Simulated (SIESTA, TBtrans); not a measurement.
# Transport through 1,3-diethynylbenzene between adatoms on two Au(111) faces, 3 x 3 cell

A study of how the conductance of 1,3-diethynylbenzene between adatoms on two Au(111) faces, 3 x 3 cell changes with the level of theory. The current runs along the third cell vector; the first and last atoms are layers of the leads.

Calculated with SIESTA 5.4.2 and TBtrans 5.4.2; PBE, numerical atomic orbitals (DZP), PseudoDojo norm-conserving files converted to PSML; other levels are named step by step, in the first sound run; inputs show where later runs differ.

## 1. The structure

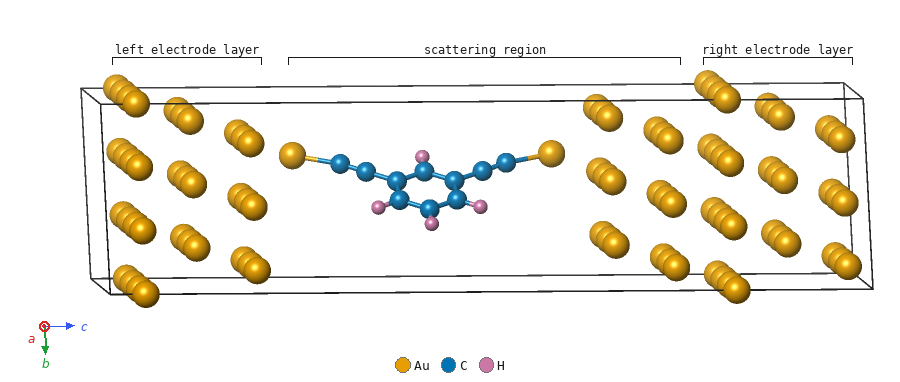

Start, viewed from the side, with the c axis across the page; gold orange, carbon blue, hydrogen pink. Some periodic images of atoms are drawn too.

The cell holds 88 atoms: 74 Au, 10 C and 4 H. Its edges and angles: a = 8.846 Å, b = 8.846 Å, c = 32.083 Å, α = 90.0°, β = 90.0°, γ = 60.0°. Regions: left electrode layer, 27 atoms (27 Au); scattering region, 34 atoms (20 Au, 10 C and 4 H); right electrode layer, 27 atoms (27 Au). The structure's axis is c.

Coordinates:

```xyz
88
Lattice="8.8459 0.0000 0.0000 4.4230 7.6608 0.0000 0.0000 0.0000 32.0829" Properties=species:S:1:pos:R:3 pbc="T T T"
Au    0.0000    0.0000    1.2038
Au    1.4743    2.5536    1.2038
Au    2.9486    5.1072    1.2038
Au    2.9486    0.0000    1.2038
Au    4.4230    2.5536    1.2038
Au    5.8973    5.1072    1.2038
Au    5.8973    0.0000    1.2038
Au    7.3716    2.5536    1.2038
Au    8.8459    5.1072    1.2038
Au    1.4743    0.8512    3.6113
Au    2.9486    3.4048    3.6113
Au    4.4230    5.9584    3.6113
Au    4.4230    0.8512    3.6113
Au    5.8973    3.4048    3.6113
Au    7.3716    5.9584    3.6113
Au    7.3716    0.8512    3.6113
Au    8.8459    3.4048    3.6113
Au   10.3202    5.9584    3.6113
Au    2.9486    1.7024    6.0189
Au    4.4230    4.2560    6.0189
Au    5.8973    6.8096    6.0189
Au    5.8973    1.7024    6.0189
Au    7.3716    4.2560    6.0189
Au    8.8459    6.8096    6.0189
Au    8.8459    1.7024    6.0189
Au   10.3202    4.2560    6.0189
Au   11.7945    6.8096    6.0189
Au    4.4230    2.5536    8.1857
C     4.9764    2.8731   10.1440
C     5.4959    3.1731   11.1843
H     7.8012    4.5041   11.4873
C     6.1145    3.5303   12.4241
C     7.3246    4.2289   12.4252
H     8.8708    5.1216   13.6339
C     7.9295    4.5781   13.6339
C     5.5090    3.1806   13.6339
H     4.5672    2.6369   13.6339
C     7.3246    4.2289   14.8425
C     6.1145    3.5303   14.8437
H     7.8012    4.5041   15.7805
C     5.4959    3.1731   16.0835
C     4.9764    2.8731   17.1237
Au    4.4230    2.5536   19.0821
Au    1.4743    0.8512   21.2489
Au    2.9486    3.4048   21.2489
Au    4.4230    5.9584   21.2489
Au    4.4230    0.8512   21.2489
Au    5.8973    3.4048   21.2489
Au    7.3716    5.9584   21.2489
Au    7.3716    0.8512   21.2489
Au    8.8459    3.4048   21.2489
Au   10.3202    5.9584   21.2489
Au    2.9486    1.7024   23.6565
Au    4.4230    4.2560   23.6565
Au    5.8973    6.8096   23.6565
Au    5.8973    1.7024   23.6565
Au    7.3716    4.2560   23.6565
Au    8.8459    6.8096   23.6565
Au    8.8459    1.7024   23.6565
Au   10.3202    4.2560   23.6565
Au   11.7945    6.8096   23.6565
Au    0.0000    0.0000   26.0640
Au    1.4743    2.5536   26.0640
Au    2.9486    5.1072   26.0640
Au    2.9486    0.0000   26.0640
Au    4.4230    2.5536   26.0640
Au    5.8973    5.1072   26.0640
Au    5.8973    0.0000   26.0640
Au    7.3716    2.5536   26.0640
Au    8.8459    5.1072   26.0640
Au    1.4743    0.8512   28.4716
Au    2.9486    3.4048   28.4716
Au    4.4230    5.9584   28.4716
Au    4.4230    0.8512   28.4716
Au    5.8973    3.4048   28.4716
Au    7.3716    5.9584   28.4716
Au    7.3716    0.8512   28.4716
Au    8.8459    3.4048   28.4716
Au   10.3202    5.9584   28.4716
Au    2.9486    1.7024   30.8791
Au    4.4230    4.2560   30.8791
Au    5.8973    6.8096   30.8791
Au    5.8973    1.7024   30.8791
Au    7.3716    4.2560   30.8791
Au    8.8459    6.8096   30.8791
Au    8.8459    1.7024   30.8791
Au   10.3202    4.2560   30.8791
Au   11.7945    6.8096   30.8791
```

## 2. Bulk run of the lead

First the electrode alone: a periodic run of one principal layer, saved for the self-energies. Its Fermi level is the reference for all that follows.

ELEC.fdf

```
SystemLabel ELEC
NumberOfAtoms 27
NumberOfSpecies 3
%block ChemicalSpeciesLabel
  1 79 Au
  2 6 C
  3 1 H
%endblock ChemicalSpeciesLabel
LatticeConstant 1.0 Ang
%block LatticeVectors
  8.845906 0.000000 0.000000
  4.422953 7.660779 0.000000
  0.000000 0.000000 7.222652
%endblock LatticeVectors
AtomicCoordinatesFormat Ang
%block AtomicCoordinatesAndAtomicSpecies
  0.000000 0.000000 1.203775 1
  1.474318 2.553593 1.203775 1
  2.948635 5.107186 1.203775 1
  2.948635 0.000000 1.203775 1
  4.422953 2.553593 1.203775 1
  5.897271 5.107186 1.203775 1
  5.897271 0.000000 1.203775 1
  7.371588 2.553593 1.203775 1
  8.845906 5.107186 1.203775 1
  1.474318 0.851198 3.611326 1
  2.948635 3.404791 3.611326 1
  4.422953 5.958384 3.611326 1
  4.422953 0.851198 3.611326 1
  5.897271 3.404791 3.611326 1
  7.371588 5.958384 3.611326 1
  7.371588 0.851198 3.611326 1
  8.845906 3.404791 3.611326 1
  10.320223 5.958384 3.611326 1
  2.948635 1.702395 6.018877 1
  4.422953 4.255988 6.018877 1
  5.897271 6.809581 6.018877 1
  5.897271 1.702395 6.018877 1
  7.371588 4.255988 6.018877 1
  8.845906 6.809581 6.018877 1
  8.845906 1.702395 6.018877 1
  10.320223 4.255988 6.018877 1
  11.794541 6.809581 6.018877 1
%endblock AtomicCoordinatesAndAtomicSpecies
XC.Functional GGA
XC.Authors PBE
PAO.BasisSize DZP
PAO.EnergyShift 0.01 Ry
PAO.SplitNorm 0.15
Mesh.Cutoff 300 Ry
ElectronicTemperature 300 K
Spin non-polarized
MaxSCFIterations 200
SCF.MustConverge true
SCF.DM.Tolerance 0.0001
SCF.H.Tolerance 0.001 eV
SCF.Mixer.Method Pulay
SCF.Mixer.Weight 0.05
SCF.Mixer.History 10
WriteMullikenPop 1
%block kgrid.MonkhorstPack
  4 0 0 0.0
  0 4 0 0.0
  0 0 14 0.0
%endblock kgrid.MonkhorstPack
Diag.ParallelOverK true
TS.HS.Save true
TS.DE.Save true
```

On the command line:

```sh
OMP_NUM_THREADS=1 mpirun -n 4 siesta ELEC.fdf > dzp.lead.out
```

The log of the run:

```text
[set-up: chosen lines alone; mixer, timer, moment and ruler lines and repeats of a warning are left out throughout]
                           *  WELCOME TO SIESTA  *
reinit: Reading from file ELEC.fdf
reinit: System Label: ELEC
Semicore shell(s) with  8 electrons included in the valence for Au
%block PAO.Basis                 # Define Basis set
# WARNING: This information might be incomplete!
Au                    5                    # Species label, number of l-shells
 n=5   0   1                         # n, l, Nzeta
   2.437
   1.000
 n=6   0   2                         # n, l, Nzeta
   6.130      4.444
   1.000      1.000
 n=5   1   1                         # n, l, Nzeta
   2.867
   1.000
 n=6   1   1                         # n, l, Nzeta
   6.130
   1.000
 n=5   2   2                         # n, l, Nzeta
   4.668      3.122
   1.000      1.000
C                     2                    # Species label, number of l-shells
 n=2   0   2                         # n, l, Nzeta
   4.484      3.048
   1.000      1.000
 n=2   1   2 P   1                   # n, l, Nzeta, Polarization, NzetaPol
   5.436      3.692
   1.000      1.000
H                     1                    # Species label, number of l-shells
 n=1   0   2 P   1                   # n, l, Nzeta, Polarization, NzetaPol
   5.233      3.529
   1.000      1.000
%endblock PAO.Basis
siesta: System type = bulk
initatomlists: Number of atoms, orbitals, and projectors:     27   513   675
redata: Spin configuration                          = none
redata: Mesh Cutoff                                 =   300.0000 Ry
redata: Max. number of SCF Iter                     =      200
Total number of electrons:   513.000000
siesta: k-grid: Number of k-points = 124
Attempting to read DM from file... Failed...
InitMesh: MESH = 80 x 80 x 80 = 512000
InitMesh: Mesh cutoff (required, used) =   300.000   301.395 Ry
[...]
iscf     Eharris(eV)        E_KS(eV)     FreeEng(eV)     dDmax    Ef(eV) dHmax(eV)
   scf:    1  -108627.005085  -108759.407909  -108759.448964  1.796324  0.653290 11.994354
   scf:    2  -108798.777836  -108779.452378  -108779.488144  0.102115  0.378191 10.612743
   scf:    3  -108880.735139  -108849.945371  -108849.964465  0.660068 -1.448376  0.142286
   scf:    4  -108849.634711  -108849.823436  -108849.842462  0.023311 -1.532359  0.323848
   scf:    5  -108850.010333  -108849.955960  -108849.975327  0.023031 -1.576852  0.017772
   scf:    6  -108849.952146  -108849.954260  -108849.973635  0.001947 -1.564589  0.047842
   scf:    7  -108849.957882  -108849.956253  -108849.975537  0.001714 -1.565677  0.022636
   scf:    8  -108849.956871  -108849.956821  -108849.976017  0.002045 -1.568206  0.010495
mix: Pulay -- inversion failed, > SVD [rank/size] 3 / 7
   scf:    9  -108849.956893  -108849.956868  -108849.976076  0.000442 -1.566187  0.001778
   scf:   10  -108849.956864  -108849.956866  -108849.976079  0.000090 -1.566223  0.000473
SCF Convergence by DM+H criterion
max |DM_out - DM_in|         :     0.0000899296
max |H_out - H_in|      (eV) :     0.0004730189
SCF cycle converged after 10 iterations
[...]
siesta: E_KS(eV) =          -108849.9569
[...]
Max    0.017453    constrained
[...]
siesta: Final energy (eV):
siesta:  Band Struct. =  -16898.982549
siesta:       Kinetic =   31191.780470
siesta:       Hartree =   19979.681488
siesta:         Edftu =       0.000000
siesta:       Eso     =       0.000000
siesta:    Ext. field =       0.000000
siesta:         Exch. =  -18010.371969
siesta:         Corr. =   -1113.691169
siesta:     Bulk bias =       0.000000
siesta:   Exch.-corr. =  -19124.063138
siesta:  Ion-electron =  -74327.798215
siesta:       Ion-ion =  -66569.557471
siesta:       Ekinion =       0.000000
siesta: D3 dispersion =       0.000000
siesta:         Total = -108849.956866
siesta:         Fermi =      -1.566223
[...]
WARNING: BASIS_ENTHALPY and BASIS_HARRIS_ENTHALPY files are deprecated. They will be removed in future releases.
[...]
Mulliken Atomic Populations:
Atom #   charge [q] valence [e]  Species
     1    -0.000243   19.000243  Au
     2     0.000006   18.999994  Au
     3     0.000006   18.999994  Au
     4     0.000006   18.999994  Au
     5     0.000020   18.999980  Au
     6     0.000006   18.999994  Au
     7     0.000006   18.999994  Au
     8     0.000006   18.999994  Au
     9    -0.000070   19.000070  Au
    10     0.000094   18.999906  Au
    11     0.000011   18.999989  Au
    12     0.000094   18.999906  Au
    13     0.000011   18.999989  Au
    14     0.000011   18.999989  Au
    15     0.000065   18.999935  Au
    16     0.000094   18.999906  Au
    17     0.000065   18.999935  Au
    18     0.000065   18.999935  Au
    19    -0.000007   19.000007  Au
    20    -0.000007   19.000007  Au
    21    -0.000100   19.000100  Au
    22    -0.000007   19.000007  Au
    23     0.000023   18.999977  Au
    24     0.000023   18.999977  Au
    25    -0.000100   19.000100  Au
    26     0.000022   18.999978  Au
    27    -0.000100   19.000100  Au
--------------------
 Total     0.000000
[...]
Job completed
Job completed
```

It took 3 min on 4 MPI ranks of Arm Neoverse V1, shared host; peak memory 1 GiB.

Numbers from this step:

```
free energy                                    : -108849.9761 eV
Fermi energy                                   : -1.566 eV
orbitals                                       : 513
largest coupling past the next principal layer : 0 eV
```

SIESTA lists orbital radii in bohr. The longest on the lead's atoms, 6.13 bohr, is 3.24 Å, so two such orbitals overlap up to 6.49 Å; the nearest atoms of layers two apart are 9.78 Å apart. The projectors of the pseudopotentials let the Hamiltonian reach a little farther than the overlap.

The open system couples each principal layer to its neighbours alone. The stored Hamiltonian has no element past the next layer.

[end of part 1 of 3]

[Logs are printed without paths, hosts, clocks, repeated set-up lines and the standing remarks that a program may print on its own settings, such as how far it seeks lower states.]

[Hosts, paths, dates, database ids (printed as entryN), source tags and the programs' standing remarks are cut or masked in the printed files.]

[The hand estimate by Mott's formula is printed only where it lies within 25 % of the full integral.]
